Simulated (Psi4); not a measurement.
## Excited-state calculation of B₂H₄Cl (charge −1) (part 1 of 2)

System: B₂H₄Cl, charge −1.
Method: EOM-CCSD/cc-pVDZ, RHF (Psi4 1.11).

The geometry comes from this level: GFN2-xTB.

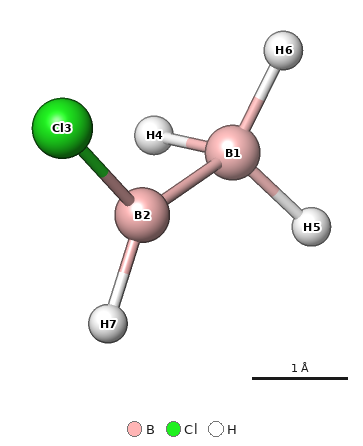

The structure as given in the input (ball-and-stick view, seen at a tilt; atoms are numbered from 1 in the order of the input). Bond lengths as drawn: B–B 1.66 Å, B–Cl 1.77 Å and B–H 1.20 to 1.24 Å.

## The input (b2clh4.in)
```
memory 1600 MB

molecule m {
  -1 1
  B     -0.652560     0.420920    -0.048340
  B      0.833980    -0.327180     0.003960
  Cl     1.421600    -1.344170     1.322400
  H     -1.345000    -0.438940    -0.612090
  H     -0.679840     1.406970    -0.776110
  H     -1.193070     0.683960     1.014550
  H      1.614890    -0.401560    -0.904370
  symmetry c1
}

set {
  basis           cc-pVDZ
  puream          true
  scf_type        pk
  num_frozen_docc 7
  roots_per_irrep [3]
}

e = energy("eom-ccsd")
```

Run on 1 thread of Intel Xeon @ 2.50GHz (Skylake/Cascade Lake), 16 GiB of memory available, shared host.

Launched with:
```bash
psi4 -n 1 b2clh4.in b2clh4.out
```

## Log
```
Psi4 1.11 release

   => Loading Basis Set <=

    Name: CC-PVDZ
    Role: ORBITAL
    Keyword: BASIS

         ---------------------------------------------------------
                                   SCF
                              RHF Reference
                        1 Threads,   1525 MiB Core
         ---------------------------------------------------------

  ==> Geometry <==

    Molecular point group: c1
    Full point group: C1

    Geometry (in Angstrom), charge = -1, multiplicity = 1:

       Center              X                  Y                   Z               Mass
    ------------   -----------------  -----------------  -----------------  -----------------
         B           -1.473511828081     1.153675847263    -0.777069897068    11.009305360000
         B            0.013028171919     0.405575847263    -0.724769897068    11.009305360000
         CL           0.600648171919    -0.611414152737     0.593670102932    34.968852682000
         H           -2.165951828081     0.293815847263    -1.340819897068     1.007825032230
         H           -1.500791828081     2.139725847263    -1.504839897068     1.007825032230
         H           -2.014021828081     1.416715847263     0.285820102932     1.007825032230
         H            0.793938171919     0.331195847263    -1.633099897068     1.007825032230

  Running in c1 symmetry.

  Rotational constants: A =      1.35453  B =      0.15945  C =      0.14749 [cm^-1]
  Rotational constants: A =  40607.93301  B =   4780.21240  C =   4421.55028 [MHz]
  Nuclear repulsion =   73.711127415155133

  Charge       = -1
  Multiplicity = 1
  Electrons    = 32
  Nalpha       = 16
  Nbeta        = 16

  ==> Algorithm <==

  SCF Algorithm Type is PK.
  DIIS enabled.
  MOM disabled.
  Fractional occupation disabled.
  Guess Type is SAD.
  Energy threshold   = 1.00e-08
  Density threshold  = 1.00e-08
  Integral threshold = 1.00e-12

  ==> Primary Basis <==

  Basis Set: CC-PVDZ
    Blend: CC-PVDZ
    Number of shells: 32
    Number of basis functions: 66
    Number of Cartesian functions: 69
    Spherical Harmonics?: true
    Max angular momentum: 2

  ==> Integral Setup <==

  Using in-core PK algorithm.
   Calculation information:
      Number of atoms:                   7
      Number of AO shells:              32
      Number of primitives:            114
      Number of atomic orbitals:        69
      Number of basis functions:        66

      Integral cutoff                 1.00e-12
      Number of threads:                 1

  Performing in-core PK
  Using 4890732 doubles for integral storage.
  We computed 138453 shell quartets total.
  Whereas there are 139656 unique shell quartets.

  ==> DiskJK: Disk-Based J/K Matrices <==

    J tasked:                  Yes
    K tasked:                  Yes
    wK tasked:                  No
    Memory [MiB]:             1144
    Schwarz Cutoff:          1E-12

  Minimum eigenvalue in the overlap matrix is 3.7837436522E-03.
  Reciprocal condition number of the overlap matrix is 7.5800961685E-04.
    Using symmetric orthogonalization.

  ==> Pre-Iterations <==

  SCF Guess: Superposition of Atomic Densities via on-the-fly atomic UHF (no occupation information).

   -------------------------
    Irrep   Nso     Nmo
   -------------------------
     A         66      66
   -------------------------
    Total      66      66
   -------------------------

  ==> Iterations <==

                        Total Energy        Delta E     RMS |[F,P]|

   @RHF iter SAD:  -510.43121470426007   -5.10431e+02   0.00000e+00
   @RHF iter   1:  -511.11171998547718   -6.80505e-01   5.34451e-03 ADIIS/DIIS
   @RHF iter   2:  -511.20174359570080   -9.00236e-02   1.87378e-03 ADIIS/DIIS
   @RHF iter   3:  -511.21304503779413   -1.13014e-02   3.61867e-04 ADIIS/DIIS
   @RHF iter   4:  -511.21401485048585   -9.69813e-04   1.28526e-04 ADIIS/DIIS
   @RHF iter   5:  -511.21411495838265   -1.00108e-04   2.59849e-05 DIIS
   @RHF iter   6:  -511.21412109163253   -6.13325e-06   6.49721e-06 DIIS
   @RHF iter   7:  -511.21412145350956   -3.61877e-07   2.06006e-06 DIIS
   @RHF iter   8:  -511.21412150219652   -4.86870e-08   7.56238e-07 DIIS
   @RHF iter   9:  -511.21412151093762   -8.74110e-09   2.88346e-07 DIIS
   @RHF iter  10:  -511.21412151231704   -1.37942e-09   7.79561e-08 DIIS
   @RHF iter  11:  -511.21412151240173   -8.46967e-11   1.58930e-08 DIIS
   @RHF iter  12:  -511.21412151240384   -2.10321e-12   3.50540e-09 DIIS
  Energy and wave function converged.

  ==> Post-Iterations <==

    Orbital Energies [Eh]
    ---------------------

    Doubly Occupied:

       1A   -104.638871     2A    -10.367922     3A     -7.835076
       4A     -7.833188     5A     -7.832519     6A     -7.432930
       7A     -7.296428     8A     -0.921384     9A     -0.523000
      10A     -0.436680    11A     -0.347910    12A     -0.301117
      13A     -0.280520    14A     -0.210059    15A     -0.201832
      16A     -0.168967

    Virtual:

      17A      0.294568    18A      0.419837    19A      0.430157
      20A      0.448392    21A      0.468328    22A      0.493144
      23A      0.510023    24A      0.606182    25A      0.634562
      26A      0.649157    27A      0.679735    28A      0.706642
      29A      0.745102    30A      0.849058    31A      0.869023
      32A      0.920462    33A      0.949532    34A      0.987432
      35A      1.016152    36A      1.023655    37A      1.054565
      38A      1.079662    39A      1.109116    40A      1.151939
      41A      1.180041    42A      1.227297    43A      1.244215
      44A      1.297680    45A      1.346886    46A      1.420023
      47A      1.468884    48A      1.585055    49A      1.644094
      50A      1.741657    51A      1.772144    52A      1.812611
      53A      1.847434    54A      1.870432    55A      1.909232
      56A      2.036184    57A      2.113452    58A      2.272968
      59A      2.296435    60A      2.421604    61A      2.549378
      62A      2.594929    63A      2.736730    64A      2.800453
      65A      2.826486    66A      2.869361

    Final Occupation by Irrep:
              A
    DOCC [    16 ]
    NA   [    16 ]
    NB   [    16 ]

  @RHF Final Energy:  -511.21412151240384

   => Energetics <=

    Nuclear Repulsion Energy =             73.7111274151551328
    One-Electron Energy =                -856.5936928220484106
    Two-Electron Energy =                 271.6684438944894282
    Total Energy =                       -511.2141215124038354

Computation Completed

Properties will be evaluated at   0.000000,   0.000000,   0.000000 [a0]

Properties computed using the SCF density matrix

 Multipole Moments:

 ------------------------------------------------------------------------------------
     Multipole            Electronic (a.u.)      Nuclear  (a.u.)        Total (a.u.)
 ------------------------------------------------------------------------------------

 L = 1.  Multiply by 2.5417464519 to convert [e a0] to [Debye]
 Dipole X            :          5.7699643           -3.7383066            2.0316577
 Dipole Y            :         -4.4499583            2.9927050           -1.4572533
 Dipole Z            :          4.0115507           -3.0419806            0.9695701
 Magnitude           :                                                    2.6816574

 ------------------------------------------------------------------------------------

	total time  =          3 seconds =       0.05 minutes
 MINTS: Wrapper to libmints.

   Calculation information:
      Number of threads:                 1
      Number of atoms:                   7
      Number of AO shells:              32
      Number of SO shells:              32
      Number of primitives:            114
      Number of atomic orbitals:        69
      Number of basis functions:        66

      Number of irreps:                  1
      Integral cutoff                 1.00e-12
      Number of functions per irrep: [  66 ]

 OEINTS: Overlap, kinetic, potential, dipole, and quadrupole integrals
         stored in file 35.

      Computing two-electron integrals...done
      Computed 2394142 non-zero two-electron integrals.
        Stored in file 33.

	Wfn Parameters:
	--------------------
	Wavefunction         = CCSD
	Number of irreps     = 1
	Number of MOs        = 66
	Number of active MOs = 59
	AO-Basis             = NONE
	Semicanonical        = false
	Reference            = RHF
	Print Level          = 1

	IRREP	# MOs	# FZDC	# DOCC	# SOCC	# VIRT	# FZVR
	-----	-----	------	------	------	------	------
	 A	   66	    7	    9	    0	    50	    0
	Transforming integrals...
	IWL integrals will be deleted.
	(OO|OO)...
	Presorting SO-basis two-electron integrals.
	Sorting File: SO Ints (nn|nn) nbuckets = 1
	Constructing frozen core operators
	Starting first half-transformation.
	Sorting half-transformed integrals.
	First half integral transformation complete.
	Starting second half-transformation.
	Two-electron integral transformation complete.
	(OO|OV)...
	Starting second half-transformation.
	Two-electron integral transformation complete.
	(OO|VV)...
	Starting second half-transformation.
	Two-electron integral transformation complete.
	(OV|OO)...
	Starting first half-transformation.
	Sorting half-transformed integrals.
	First half integral transformation complete.
	Starting second half-transformation.
	Two-electron integral transformation complete.
	(OV|OV)...
	Starting second half-transformation.
	Two-electron integral transformation complete.
	(OV|VV)...
	Starting second half-transformation.
	Two-electron integral transformation complete.
	(VV|OO)...
	Starting first half-transformation.
	Sorting half-transformed integrals.
	First half integral transformation complete.
	Starting second half-transformation.
	Two-electron integral transformation complete.
	(VV|OV)...
	Starting second half-transformation.
	Two-electron integral transformation complete.
	(VV|VV)...
	Starting second half-transformation.
	Two-electron integral transformation complete.
	Frozen core energy     =   -535.88229764691323

	Size of irrep 0 of <ab|cd> integrals:      6.250 (MW) /     50.000 (MB)
	Total:                                     6.250 (MW) /     50.000 (MB)

	Size of irrep 0 of <ia|bc> integrals:      1.125 (MW) /      9.000 (MB)
	Total:                                     1.125 (MW) /      9.000 (MB)

	Size of irrep 0 of tijab amplitudes:       0.203 (MW) /      1.620 (MB)
	Total:                                     0.203 (MW) /      1.620 (MB)

	Nuclear Rep. energy          =     73.71112741515513
	SCF energy                   =   -511.21412151240384
	One-electron energy          =    -91.30296437094378
	Two-electron energy          =     42.26001309029776
	Reference energy             =   -511.21412151240412

	total time  =          1 seconds =       0.02 minutes
            **************************
            *                        *
            *        CCENERGY        *
            *                        *
            **************************

    Nuclear Rep. energy (wfn)     =   73.711127415155133
    SCF energy          (wfn)     = -511.214121512403835
    Reference energy    (file100) = -511.214121512404120

    Input parameters:
    -----------------
    Wave function   =     CCSD
    Reference wfn   =     RHF
    Brueckner       =     No
    Memory (Mbytes) =     1600.0
    Maxiter         =     50
    R_Convergence   =     1.0e-07
    E_Convergence   =     1.0e-06
    Restart         =     Yes
    DIIS            =     Yes
    AO Basis        =     NONE
    ABCD            =     NEW
    Cache Level     =     2
    Cache Type      =     LOW
    Print Level     =     1
    Num. of threads =     1
    # Amps to Print =     10
    Print MP2 Amps? =     No
    Analyze T2 Amps =     No
    Print Pair Ener =     No
    Local CC        =     No
    SCS-MP2         =     False
    SCSN-MP2        =     False
    SCS-CCSD        =     False
```

The Psi4 run behind this (7 atoms in its input) took 23 s of wall time on one thread of Intel Xeon Platinum 8259CL (Skylake/Cascade Lake). The machine was shared, so the time is rough.
